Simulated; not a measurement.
## Run report: GaPNH₆Cl, nudged elastic band (part 2 of 2)

The same run, continued: GaPNH₆Cl; RHF/def2-SVP. The run did not end well. One setting was made poor on purpose. It belongs to a series of runs on one base structure; here: band between the two ends.

Geometry of the input (Å):
```
Ga 0.1540  -0.4015  -0.3480
Cl -0.0254  -1.0887  1.7037
N  1.8081  -0.5249  -1.0520
H  2.5996  -0.8820  -0.5538
H  2.0510  -0.2508  -1.9833
H  -1.1019  0.1375  -1.0848
P  0.0193  3.5724  1.9681
H  1.4097  3.3942  1.7907
H  -0.3060  3.4437  0.5978
H  -0.2466  2.2255  2.2970
```

### Log, continued
```
NEB iter  59: max|band force component| = 6.467e-1 eV/Å  barrier→ = 1.1684 eV  barrier← = 0.1523 eV  CI = image 2  Δτ_max = 0.1007 Å  (80 SCF iters)
the calculation of the forces begins
reference -75672.40396880 eV, -2780.9095532557 hartree; 38, 38 occupied and 74, 74 virtual orbitals, 1166 factors
these checks for a lower state are left out or cut short: starts, cluster_reference, orbital_swaps, neighbouring_geometries, increment
1168 factors; integrals over basis functions are off by at most 6.4e-4 eV
mean field -75672.52461199 eV, -2780.9139868112 hartree, gradient 1.6e-5 eV, S^2 0.000000; 0 other end points of the search recorded, 0 dependent functions left out
the calculation of the forces begins
reference -75672.52461199 eV, -2780.9139868112 hartree; 38, 38 occupied and 74, 74 virtual orbitals, 1168 factors
NEB iter  60: max|band force component| = 7.828e-1 eV/Å  barrier→ = 1.2002 eV  barrier← = 0.1841 eV  CI = image 2  Δτ_max = 0.0503 Å  (87 SCF iters)
```

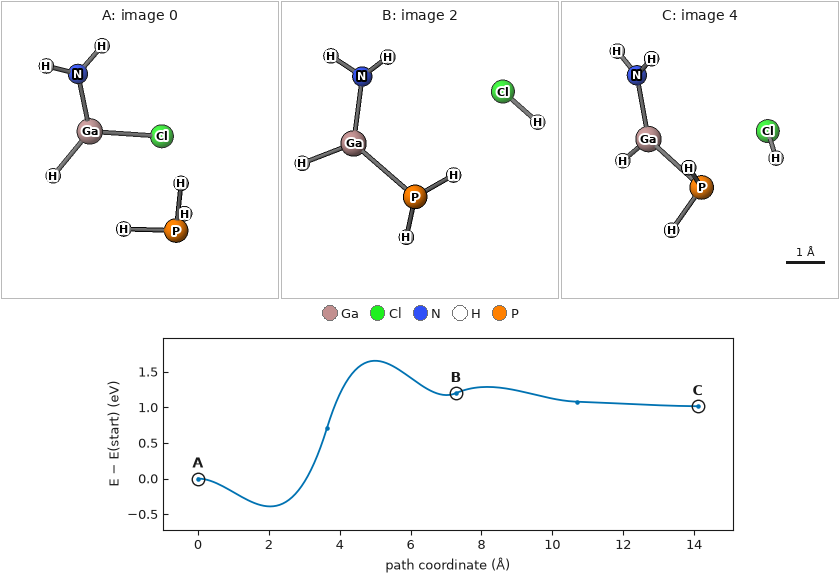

Figure 1. Images of the last band (counted from 0; ball-and-stick, seen at a tilt) above the energy along the path; the line is a cubic interpolation that uses the forces. The highest image is number 2, 1.200 eV above the start and 0.184 eV above the end (the climbing image); the end lies 1.016 eV above the start. The path is 14.10 Å long. The band had not converged after 60 iterations.

```
Unfinished report: {"positions_ang":[[-0.0955497395070948,1.0507441176800079,-0.9418902345733144],[1.8395710800679426,-0.30208603036128323,3.201609259132524],[1.3082634896291627,-0.0921046371549504,-1.1237090876831415],[2.2665966989203348,0.09184001362970573,-0.9201984757713229],[1.2666582183081858,-0.7194651859275313,-1.9140201032643862],[-1.4181060817479922,0.6644416560130731,-1.6970023307411177],[0.09561140192665782,3.0288967054009253,0.3093824933144857],[-1.2300687754843889,3.0729429882054626,0.7986960573581281],[0.6545738985165381,2.3828894624004455,1.4348802371319331],[1.6742478193706574,0.4474019001141433,4.187553185096213]],"unchecked":["starts","cluster_reference","orbital_swaps","neighbouring_geometries","increment"],"mean_field":{"relativity":"none","state":{"energy":{"ev":-75672.40396879977,"hartree":-2780.9095532557362},"converged":true,"gradient_ev":0.00004415534675126449,"stability":{"kind":"minimum","curvature_ev":30.896141199006202},"curvature_floor_ev":0.00030000000000000003,"spin_squared":2.842170943040401e-14},"others":[],"fillings":{"estimated":0,"unestimated":0,"tried":0,"untried":0,"excluded_magnetic_sites":0},"n_dropped_functions":0,"n_trapped_functions":0,"passes":{"evaluations":4,"products":26},"factors":{"origin":"Cholesky decomposition","count":1166,"bound_ev":0.0005959877745385323},"gradient_stop_ev":0.00009,"reference_kind":"stationary","symmetry":{"irreps":["A"],"axes":[[0.8660340769878417,0.3108844325868166,-0.3915812138892646],[-0.32415552341762316,0.945404668756528,0.03366316876359695],[0.3806680629284044,0.09777976206011518,0.9195275656541263]],"occupied":[{"A":38},{"A":38}]},"held":{"pivots":1161,"left_out":7,"joined":5},"density_repulsion":{"missed_ev":0.00001874111293826866,"excess_ev":0.0,"most_excess_ev":0.0002052,"are_drawn_again":false,"n_first_factors":1166,"energy_change_ev":0.0,"n_dropped_ends":0}},"factors":{"origin":"Cholesky decomposition","count":1166,"bound_ev":0.0005959877745385323},"n_frozen":0,"n_occupied":[38,38],"n_virtual":[74,74],"reference":{"ev":-75672.40396879977,"hartree":-2780.9095532557362},"total":{"ev":-75672.40396879977,"hartree":-2780.9095532557362},"forces_ev_per_angstrom":[[-0.1391192589566337,0.13745585387148493,0.11015913001504501],[0.10819915786414178,-0.5135983869992847,-0.6865004660159405],[-0.14589335193899736,-0.24584927662750203,-0.7674494603943598],[0.1780328505344749,0.15794275700195143,0.2871631502867499],[0.009331858965537752,0.01220647607909487,0.34748971609241447],[-0.006101922902001837,-0.01613557245313271,-0.026154031179134358],[0.07464850009531145,-0.08173149292515224,0.023716776094382858],[0.01121079211270967,-0.05613721386686041,-0.02762001735934941],[0.02242003786524271,0.08689816853105314,0.06116485796579584],[-0.11272866363794996,0.51894868739427,0.6780303445001972]],"charge_distribution":{"dipole_moment_e_ang":[0.10249528993661212,-0.07021413576334719,0.15491760576832397],"mulliken_charges_e":[0.6757318842152706,-0.12952964461232952,-0.5672472933856314,0.1341896759165392,0.13909490306403505,-0.18819262077079357,-0.1470402739667236,-0.030128615226950428,-0.029988868413283187,0.14311085317990546],"lowdin_charges_e":[-0.07979104343398546,0.07215535516469984,0.06580459404807115,-0.003118262119962356,0.00828649117250202,-0.10659620379921764,0.1900623549083491,-0.045825471660978945,-0.04534466925690728,-0.0556331450225529]},"n_threads":2,"memory_gib":2.556818182580173,"seconds":{"hamiltonian":2.252147493,"orbitals":0.0,"second_order":0.0,"solver_start":0.0,"cycles":0.0,"cycle":0.0,"perturbative":0.0,"full_ci_increment":0.0,"forces":0.0}}
this run last wrote the band of iteration 60 to [file]
Error: NEB band did not converge after 60 iterations: max|band force component| = 7.83e-1 eV/Å (threshold 5.0e-2); raise `neb.max_iterations` in a new run, which can start from the last band evaluated (`neb.initial_path`, with `crystal.atoms` and `neb.final_atoms` set to its first and last images), add images, or start from endpoints closer to local minima. Where this run's directory can be resumed (`checkpoint.write`), a resume goes on for up to `neb.max_iterations` more; to start a new run from the last band, take its images' positions from the `neb_iteration` event of iteration 60 (`data.images[].positions_ang`), in the event stream of the run that computed that iteration (not this run's, if it was resumed behind it). With `checkpoint.write`, `steps/00-neb/state/checkpoint.json` in the run directory holds the last saved band, under `neb.evaluated.images[].positions_ang` (a band under a hybrid functional on support functions is neither saved nor resumed: `neb.initial_path` says where its path is): check the last entry of `neb.iterations` there, which is earlier than 60 if that iteration was not saved or its write failed. If the band's step has no `state` directory and holds `state.next`, a write was cut short, and the file is under `state.next` instead (behind a loss of power it can be under `state.prev`)
this run wrote the band of iteration 60 to [file] as well, whether or not its events were kept: a new run's `neb.initial_path` can list its `images[].positions_ang`
a run's events are kept only if it was started with --events-out <file>, and are in that file
```

### The last band as extended XYZ (Å, eV, eV/Å)
```
10
Properties=species:S:1:pos:R:3:forces:R:3 image=0 energy=-75673.60416
Ga    0.1540   -0.4015   -0.3480   -0.0051   0.0045  -0.0114
Cl   -0.0254   -1.0887    1.7037    0.0013  -0.0022  -0.0013
N     1.8081   -0.5249   -1.0520    0.0015  -0.0024   0.0097
H     2.5996   -0.8820   -0.5538    0.0055  -0.0010  -0.0007
H     2.0510   -0.2508   -1.9833   -0.0019   0.0000   0.0019
H    -1.1019    0.1375   -1.0848   -0.0010   0.0012   0.0031
P     0.0193    3.5724    1.9681    0.0013  -0.0034  -0.0010
H     1.4097    3.3942    1.7907   -0.0005   0.0007  -0.0042
H    -0.3060    3.4437    0.5978   -0.0024   0.0011   0.0023
H    -0.2466    2.2255    2.2970    0.0012   0.0016   0.0015
10
Properties=species:S:1:pos:R:3:forces:R:3 image=1 energy=-75672.89466
Ga    0.0948    0.3577   -0.1538    0.1190  -0.5194   0.5368
Cl    0.6421   -0.6768    1.9541   -0.5732  -0.2465  -0.9558
N     1.4766   -0.1047   -1.2665    0.0474   0.0242  -0.0792
H     2.3125   -0.4451   -0.8329    0.1230  -0.1116  -0.0316
H     1.1834   -0.7656   -1.9669    0.2069   0.1400  -0.1122
H    -1.2538    0.6525   -0.9558    0.0091  -0.2838   0.6635
P     0.3932    2.3607    1.3439   -0.0545  -0.5962   0.7594
H    -0.5784    3.3784    1.2684    0.1849  -0.0377   0.5137
H     1.5711    3.0612    1.2568    0.5603   0.5485  -0.1293
H     0.5202    1.8072    2.6880   -0.6229   1.0826  -1.1653
10
Properties=species:S:1:pos:R:3:forces:R:3 image=2 energy=-75672.40397
Ga   -0.0955    1.0507   -0.9419   -0.1391   0.1375   0.1102
Cl    1.8396   -0.3021    3.2016    0.1082  -0.5136  -0.6865
N     1.3083   -0.0921   -1.1237   -0.1459  -0.2458  -0.7674
H     2.2666    0.0918   -0.9202    0.1780   0.1579   0.2872
H     1.2667   -0.7195   -1.9140    0.0093   0.0122   0.3475
H    -1.4181    0.6644   -1.6970   -0.0061  -0.0161  -0.0262
P     0.0956    3.0289    0.3094    0.0746  -0.0817   0.0237
H    -1.2301    3.0729    0.7987    0.0112  -0.0561  -0.0276
H     0.6546    2.3829    1.4349    0.0224   0.0869   0.0612
H     1.6742    0.4474    4.1876   -0.1127   0.5189   0.6780
10
Properties=species:S:1:pos:R:3:forces:R:3 image=3 energy=-75672.52461
Ga    0.1208    0.8143   -0.6091   -0.0079  -0.0026   0.0030
Cl    0.0767   -0.3767    2.8560   -0.0117   0.0016  -0.0073
N     1.6966    0.0415   -1.0808   -0.0172   0.0044   0.0025
H     1.7740   -0.8929   -1.4315    0.0028  -0.0080  -0.0092
H     2.5985    0.4641   -0.9878    0.0162   0.0133   0.0063
H    -1.2125    0.0269   -0.8568   -0.0004  -0.0105   0.0138
P     0.1475    3.0611    0.0857    0.0107  -0.0003  -0.0025
H    -0.8549    2.9418    1.0745    0.0032  -0.0101   0.0051
H     1.2453    2.9574    0.9721    0.0073   0.0124  -0.0032
H     0.7697    0.5880    3.3130   -0.0029  -0.0001  -0.0085
10
Properties=species:S:1:pos:R:3:forces:R:3 image=4 energy=-75672.58809
Ga    0.2815    0.8002   -0.4487   -0.0017   0.0273   0.0229
Cl   -0.5095   -0.7084    2.8036    0.0001   0.0021  -0.0042
N     1.8359   -0.0152   -0.9089    0.0076  -0.0123  -0.0076
H     1.8871   -0.8491   -1.4611   -0.0022   0.0086   0.0055
H     2.7422    0.2507   -0.5780   -0.0008   0.0012   0.0009
H    -1.0729    0.2851   -1.0424   -0.0039  -0.0054  -0.0016
P     0.3782    2.6359    1.0294    0.0089  -0.0156  -0.0264
H     1.6000    3.1924    0.5928    0.0058  -0.0035   0.0049
H    -0.4668    3.5048    0.3060   -0.0117  -0.0003   0.0023
H    -0.3136    0.5292    3.0426   -0.0020  -0.0022   0.0032
```

### What the run reported

- outcome: not converged
- highest image above the start (band not converged): 1.200 eV
- highest image above the end: 0.184 eV
- hardware: 2 threads of Intel Xeon @ 2.50GHz (Skylake/Cascade Lake), 32 GiB of memory available, shared host
- wall time: 6.7 min (CPU time 13 min)
- peak memory: 0.28 GiB

### Diagnosis

The run did not converge: “NEB band did not converge after 60 iterations: max|band force component| = 7.83e-1 eV/Å (threshold 5.0e-2); raise `neb.max_iterations` in a new run, which can start from the last band evaluated (`neb.initial_path`, with `crystal.atoms` and `neb.final_atoms` set to its first and last images), add images, or start from endpoints closer to local minima …” Its last values aren't those of a finished run. A deliberately poor setting: few images.
